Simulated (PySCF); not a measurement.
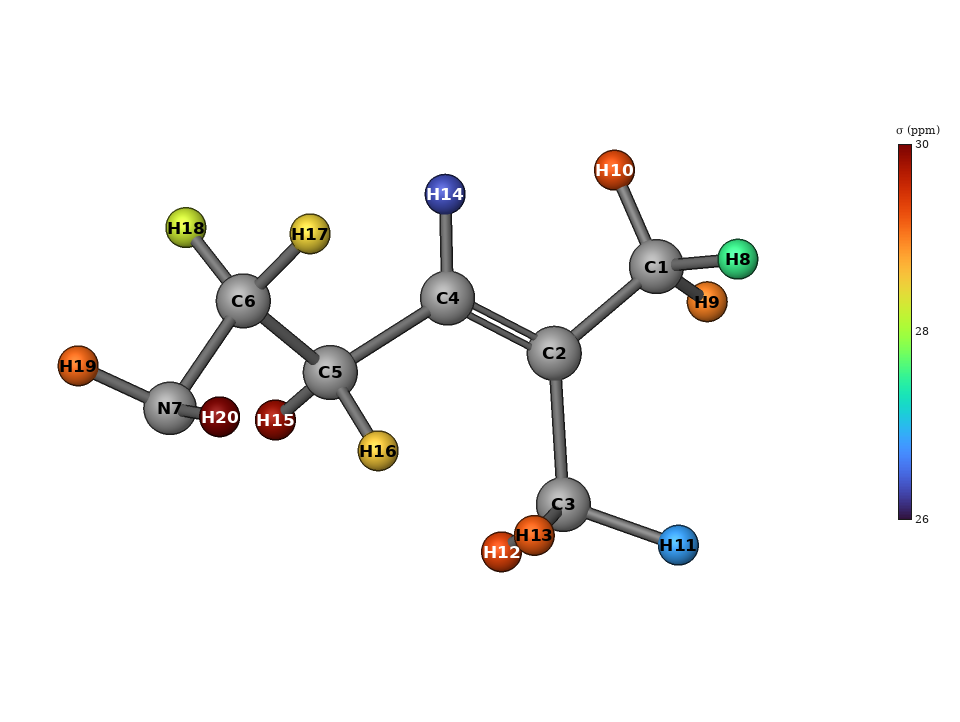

Atoms are coloured by their isotropic NMR shieldings (H only, the others grey). Geometry: a frame of a GFN2-xTB molecular-dynamics simulation, not a minimum. Properties computed with GIAO PBE0/pcSseg-1 NMR shielding, non-relativistic, gas phase (PySCF 2.14.0).

### Which H atom is the most shielded (lowest chemical shift)?

H20 (29.97 ppm).

### Which H atom is the least shielded (highest chemical shift)?

H14 (26.35 ppm).

### How wide is the range of H shifts?

3.62 ppm.

List the isotropic NMR shieldings of the H atoms.

```tsv
atom	σ (ppm)
H8	27.55
H9	28.97
H10	29.28
H11	26.86
H12	29.34
H13	29.18
H14	26.35
H15	29.84
H16	28.56
H17	28.49
H18	28.26
H19	29.11
H20	29.97
```

The PBE0/pcSseg-1 NMR shielding run behind this (20 atoms in its input) took 66 s on one thread (processor not recorded).
